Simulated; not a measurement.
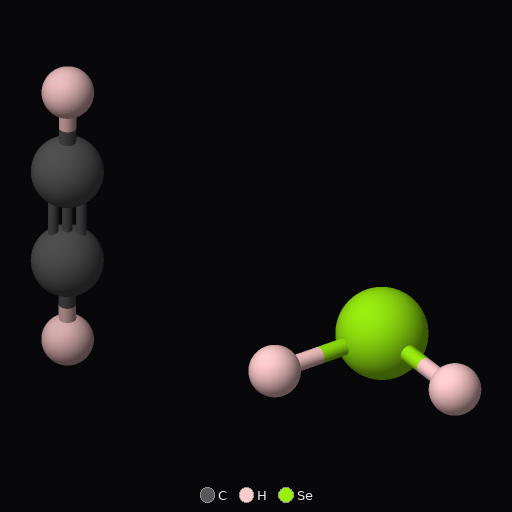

Geometry: a pair of rigid molecules at a changed separation. Method: RKS r2SCAN-D4/def2-TZVPPD.

What does the calculation give?

The species is C₂H₄Se (`C#C.[SeH2]`).
- dispersion correction: −2.0 kJ/mol

Cost: the r2SCAN-D4/def2-TZVPPD run behind this (7 atoms in its input) took 2 s of wall time on 4 threads of Arm Neoverse V2. The host was shared, and the program was a development build.
